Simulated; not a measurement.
# Geometry relaxation of NF₃ (charge +1)

- system: NF₃, charge +1, multiplicity 2
- method: HF/STO-3G, UHF

The geometry was optimised with HF/STO-3G. Figures and captions count atoms from 1; the log counts them from 0 in places.

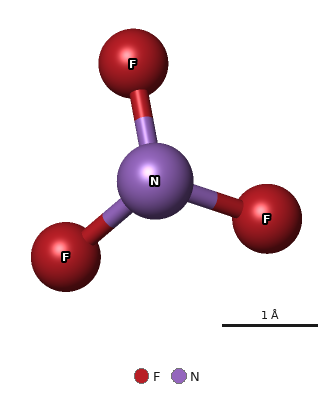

The input geometry (ball-and-stick view, seen on its broad side). Bond lengths as drawn: F–N 1.39 Å.

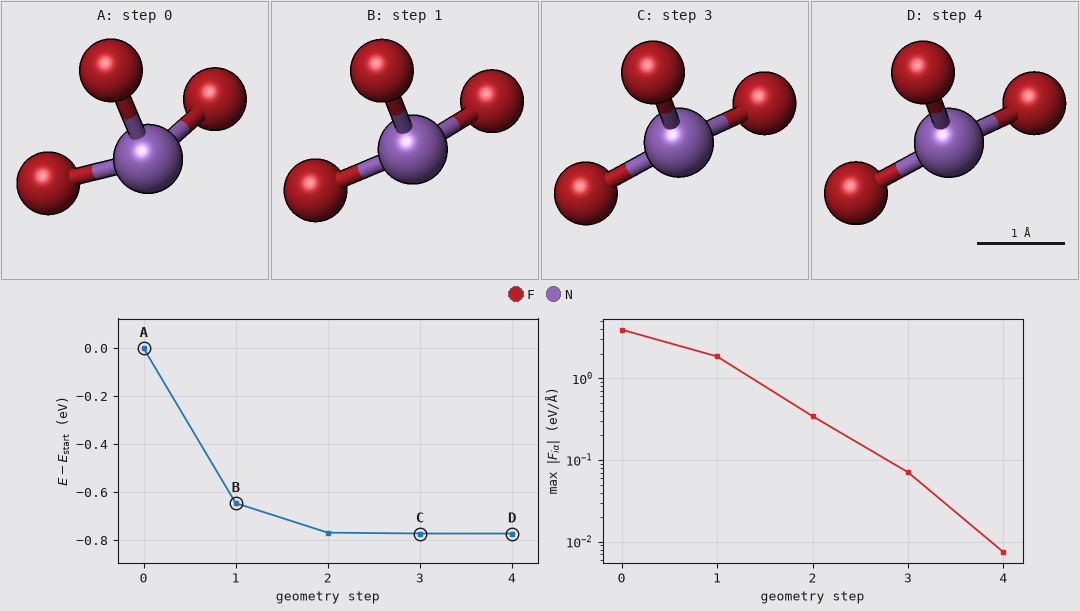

Frames of the relaxation (ball-and-stick view, seen at a tilt) above the curves, on which the letters mark them (the first geometry is step 0 here and step 1 in the log).

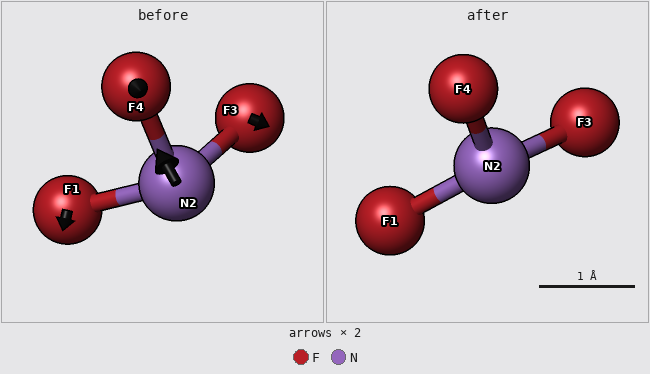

Before (left) and after (right) the relaxation, at one scale (ball-and-stick view, seen at a tilt). The black arrows give the displacements, magnified 2 times. After 4 geometry steps the energy has fallen by 0.772 eV. Largest force component: 3.9 eV/Å at the start, 0.0075 eV/Å at the end. N2 moves most after the best rigid fit: 0.24 Å. By element the largest moves are N 0.24 Å, F 0.12 Å. Among the contacts that change: F1–N2 1.386 → 1.364 Å. Among the angles that change: F1–N2–F3 102.2° → 115.5°. (Atoms are counted from 1 in the order of the input.)

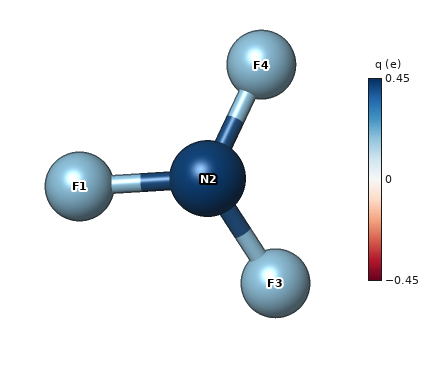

Mulliken charges, as the colour of each atom (ball-and-stick view, seen on its broad side; atoms are numbered from 1 in the order of the input). By element: F +0.19 and N +0.42 e.

The input and output of the run follow.

The input:
```yaml
crystal:
  periodic: [false, false, false]
  atoms:
    - {symbol: F, position_ang: [0.625895, 0.000296, 1.087156]}
    - {symbol: "N", position_ang: [0.359638, -0.075460, -0.270940]}
    - {symbol: F, position_ang: [-0.648234, -1.025727, -0.318316]}
    - {symbol: F, position_ang: [-0.337299, 1.100901, -0.497900]}
basis:
  gaussian: {orbitals: STO-3G}
total_charge: 1
magnetization: {spin_polarized: true, initial_magnetization: 1}
hamiltonian: {xc: hf}
relax: {}
```

Run as:
```bash
dft run molecule.yaml --threads 1 --pin off --max-ram 3480MiB --events-out events.jsonl --progress --plain --runs-dir runs
```

Output:
```
The last accepted step is kept in runs//last_step.txt (removed where the run ends without a failure and the disk answers)
Functional definition: HF
  name "HF"
  exchange = exact_x
  correlation = 0
306 factors; integrals over basis functions are off by at most 2.9e-6 eV
mean field evaluation 1: about -9443.0116 eV, gradient 3.8e1 eV
mean field evaluation 2: about -9443.1779 eV, gradient 3.8e1 eV
mean field evaluation 4: about -9452.8170 eV, gradient 3.2e0 eV
mean field evaluation 8: about -9453.1081 eV, gradient 2.4e-1 eV
mean field evaluation 16: about -9451.2018 eV, gradient 2.6e0 eV
mean field evaluation 32: about -9448.3993 eV, gradient 9.8e0 eV
mean field -9453.11194348 eV, -347.3954563736 hartree, gradient 1.2e-5 eV, S^2 0.801162; 0 other end points of the search recorded, 0 dependent functions left out
the calculation of the forces begins
reference -9453.11194348 eV, -347.3954563736 hartree; 17, 16 occupied and 3, 4 virtual orbitals, 306 factors
relax step   1: F+E_penalty+E_count = -9453.11194348 eV  Δ(F+E_penalty+E_count) = +0.000e0 eV  max|allowed force component| = 3.948e0 eV/Å  Δτ_max = 0.0000 Å  (89 SCF iters, accepted)
these checks for a lower state are left out or cut short: starts, cluster_reference, orbital_swaps, neighbouring_geometries, increment
306 factors; integrals over basis functions are off by at most 2.9e-6 eV
mean field -9453.75707727 eV, -347.4191646028 hartree, gradient 9.3e-6 eV, S^2 0.785140; 0 other end points of the search recorded, 0 dependent functions left out
the calculation of the forces begins
reference -9453.75707727 eV, -347.4191646028 hartree; 17, 16 occupied and 3, 4 virtual orbitals, 306 factors
relax step   2: F+E_penalty+E_count = -9453.75707727 eV  Δ(F+E_penalty+E_count) = -6.451e-1 eV  max|allowed force component| = 1.855e0 eV/Å  Δτ_max = 0.1378 Å  (41 SCF iters, accepted)
these checks for a lower state are left out or cut short: starts, cluster_reference, orbital_swaps, neighbouring_geometries, increment
306 factors; integrals over basis functions are off by at most 3.1e-6 eV
mean field evaluation 64: about -9453.1533 eV, gradient 5.1e0 eV
mean field -9453.88008192 eV, -347.4236849404 hartree, gradient 1.9e-5 eV, S^2 0.779269; 0 other end points of the search recorded, 0 dependent functions left out
the calculation of the forces begins
reference -9453.88008192 eV, -347.4236849404 hartree; 17, 16 occupied and 3, 4 virtual orbitals, 306 factors
relax step   3: F+E_penalty+E_count = -9453.88008192 eV  Δ(F+E_penalty+E_count) = -1.230e-1 eV  max|allowed force component| = 3.445e-1 eV/Å  Δτ_max = 0.0971 Å  (40 SCF iters, accepted)
these checks for a lower state are left out or cut short: starts, cluster_reference, orbital_swaps, neighbouring_geometries, increment
306 factors; integrals over basis functions are off by at most 3.2e-6 eV
mean field -9453.88370734 eV, -347.4238181722 hartree, gradient 1.6e-5 eV, S^2 0.777892; 0 other end points of the search recorded, 0 dependent functions left out
the calculation of the forces begins
reference -9453.88370734 eV, -347.4238181722 hartree; 17, 16 occupied and 3, 4 virtual orbitals, 306 factors
relax step   4: F+E_penalty+E_count = -9453.88370734 eV  Δ(F+E_penalty+E_count) = -3.625e-3 eV  max|allowed force component| = 7.094e-2 eV/Å  Δτ_max = 0.0052 Å  (36 SCF iters, accepted)
these checks for a lower state are left out or cut short: starts, cluster_reference, orbital_swaps, neighbouring_geometries, increment
306 factors; integrals over basis functions are off by at most 3.2e-6 eV
mean field -9453.88390700 eV, -347.4238255095 hartree, gradient 1.6e-5 eV, S^2 0.777505; 0 other end points of the search recorded, 0 dependent functions left out
the calculation of the forces begins
reference -9453.88390700 eV, -347.4238255095 hartree; 17, 16 occupied and 3, 4 virtual orbitals, 306 factors
relax step   5: F+E_penalty+E_count = -9453.88390700 eV  Δ(F+E_penalty+E_count) = -1.997e-4 eV  max|allowed force component| = 7.464e-3 eV/Å  Δτ_max = 0.0030 Å  (36 SCF iters, accepted)
306 factors; integrals over basis functions are off by at most 3.2e-6 eV
mean field evaluation 96: about -9453.8839 eV, gradient 1.4e-3 eV
mean field -9453.88390700 eV, -347.4238255095 hartree, gradient 1.5e-5 eV, S^2 0.777505; 1 other end points of the search recorded, 0 dependent functions left out
the calculation of the forces begins
reference -9453.88390700 eV, -347.4238255095 hartree; 17, 16 occupied and 3, 4 virtual orbitals, 306 factors
Total energy: -9453.88390700 eV, -347.4238255095 hartree
Atom 0 at     0.740073    -0.014496     1.109686 Å, force     0.006058    -0.000641     0.002898 eV/Å
Atom 1 at     0.172913    -0.036280    -0.130267 Å, force    -0.007464     0.001566     0.005623 eV/Å
Atom 2 at    -0.622787    -1.111971    -0.393664 Å, force    -0.000041    -0.005553    -0.003831 eV/Å
Atom 3 at    -0.290199     1.162756    -0.585754 Å, force     0.001447     0.004628    -0.004690 eV/Å
Dipole moment:     0.038942    -0.008171    -0.029337 e Å
```

Trajectory as extended XYZ (Å, eV, eV/Å), 5 frames, from step=1 to step=5:
```
4
Properties=species:S:1:pos:R:3:forces:R:3 step=1 energy=-9453.11194
F     0.6259    0.0003    1.0872    1.7333  -0.2900  -0.4335
N     0.3596   -0.0755   -0.2709   -3.9479   0.8284   2.9742
F    -0.6482   -1.0257   -0.3183    1.0203  -0.8642  -1.2201
F    -0.3373    1.1009   -0.4979    1.1943   0.3259  -1.3206
4
Properties=species:S:1:pos:R:3:forces:R:3 step=2 energy=-9453.75708
F     0.7061   -0.0088    1.1188    0.1201  -0.1131  -1.1318
N     0.2511   -0.0527   -0.1892   -1.8550   0.3892   1.3975
F    -0.6432   -1.0954   -0.3697    0.9713   0.5724  -0.1928
F    -0.3140    1.1568   -0.5599    0.7636  -0.8485  -0.0728
4
Properties=species:S:1:pos:R:3:forces:R:3 step=3 energy=-9453.88008
F     0.7433   -0.0145    1.1152   -0.1500  -0.0072  -0.3445
N     0.1746   -0.0366   -0.1316   -0.2067   0.0434   0.1557
F    -0.6260   -1.1172   -0.3953    0.2240   0.2940   0.0680
F    -0.2919    1.1683   -0.5883    0.1327  -0.3302   0.1207
4
Properties=species:S:1:pos:R:3:forces:R:3 step=4 energy=-9453.88371
F     0.7423   -0.0147    1.1110   -0.0419   0.0003  -0.0693
N     0.1705   -0.0358   -0.1285   -0.0192   0.0040   0.0144
F    -0.6230   -1.1142   -0.3951    0.0406   0.0666   0.0216
F    -0.2898    1.1647   -0.5875    0.0205  -0.0709   0.0332
4
Properties=species:S:1:pos:R:3:forces:R:3 step=5 energy=-9453.88391
F     0.7401   -0.0145    1.1097    0.0061  -0.0006   0.0029
N     0.1729   -0.0363   -0.1303   -0.0075   0.0016   0.0056
F    -0.6228   -1.1120   -0.3937    0.0000  -0.0056  -0.0038
F    -0.2902    1.1628   -0.5858    0.0014   0.0046  -0.0047
```

Results in brief:

- outcome: converged
- total energy: −347.423826 hartree
- basis functions: 20
- largest force: 0.009 eV/Å
- ⟨S²⟩: 0.778
- SCF solution under orbital rotations: stable
- hardware: 1 thread of Arm Neoverse V1, 24 GiB of memory available, shared host
- wall time: 1.6 s
- peak memory: 0.082 GiB
